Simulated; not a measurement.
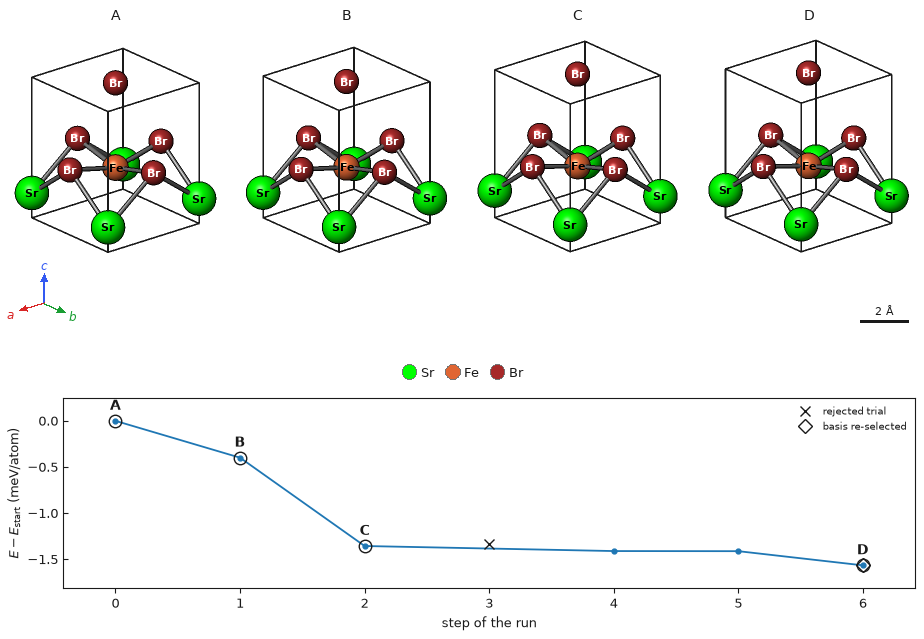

Frames of a relaxation of a crystal of SrFeBr₃ (built on the tetragonal perovskite type), marked on the history of the run. A ball-and-stick model of the cell of the calculation, seen from a free direction.

Case: tetragonal perovskite type (P4mm, No. 99).

Theory: DFT PBE, scalar-relativistic, plane waves, PAW. Settings: plane-wave cutoff 420 eV; k-point mesh 8 × 8 × 6; occupations gaussian; smearing width 0.1 eV; collinear spin; cell and atoms relaxed; force threshold 0.01 eV/Å; at most 80 steps.

### Describe the path.

The energy falls by 1.6 meV per atom in 4 accepted moves (6 points after the start). The largest force component goes from 0.0097 to 0.0023 eV/Å. The pressure goes from 0.02 to 0.01 GPa. The line search rejected the trial step at point 3 of the run, counted from 0. The SCF was repeated once at an unchanged geometry on a basis and grid sized afresh for the cell, which shifted the energy by 0.2 meV per atom at most. The largest move relative to the cell is that of a Br atom, 0.079 Å along +c. By element the largest moves are Br 0.079 Å, Fe 0.071 Å, Sr 0.054 Å. Cell: a = b 4.998 → 4.965 Å (−0.7 %), c 6.398 → 6.766 Å (+5.8 %). Volume +4.4 %. Some distances before and after: Br–Sr 3.752 → 3.746 Å. Bond angles that change, for instance: Br–Fe–Br 155.4° → 152.1°, Fe–Br–Fe 155.4° → 152.1°. The space group stays P4mm (No. 99). Energy changes below include the shifts from bases selected anew. From step 0 to 1: volume +0.5 %, energy −0.4 meV per atom. From step 1 to 2: a Br atom moves most (0.06 Å), volume +2.8 %, energy −1.0 meV per atom. From step 2 to 6: volume +1.0 %, energy −0.2 meV per atom.

```json
{"step": "0", "E − E(0), meV/atom": "0.00", "largest force component, eV/Å": "0.0097", "pressure, GPa": "0.02", "volume, Å³/atom": "31.961", "note": ""}
{"step": "1", "E − E(0), meV/atom": "-0.40", "largest force component, eV/Å": "0.0111", "pressure, GPa": "0.03", "volume, Å³/atom": "32.110", "note": ""}
{"step": "2", "E − E(0), meV/atom": "-1.36", "largest force component, eV/Å": "0.0120", "pressure, GPa": "0.08", "volume, Å³/atom": "33.009", "note": ""}
{"step": "3", "E − E(0), meV/atom": "-1.33", "largest force component, eV/Å": "0.0375", "pressure, GPa": "0.09", "volume, Å³/atom": "33.099", "note": "rejected"}
{"step": "4", "E − E(0), meV/atom": "-1.41", "largest force component, eV/Å": "0.0053", "pressure, GPa": "0.03", "volume, Å³/atom": "33.190", "note": ""}
{"step": "5", "E − E(0), meV/atom": "-1.41", "largest force component, eV/Å": "0.0024", "pressure, GPa": "0.00", "volume, Å³/atom": "33.356", "note": ""}
{"step": "6", "E − E(0), meV/atom": "-1.57", "largest force component, eV/Å": "0.0023", "pressure, GPa": "0.01", "volume, Å³/atom": "33.356", "note": "same geometry, new basis"}
```

Limits of the set-up: without a dispersion correction the spacing of layers or molecules that only dispersion holds together is unreliable.

Cost: the PBE cell relaxation behind this (5 atoms in its input) took 14 min on one thread of Arm Neoverse V1, with a peak memory of 0.7 GiB. Launch command: `dft run input.yaml --threads 1 --pin off --max-ram 2560MiB --backend cpu --events-out ev --progress --plain --runs-dir out`. The host was shared, so the time is rough. The program was a development build.
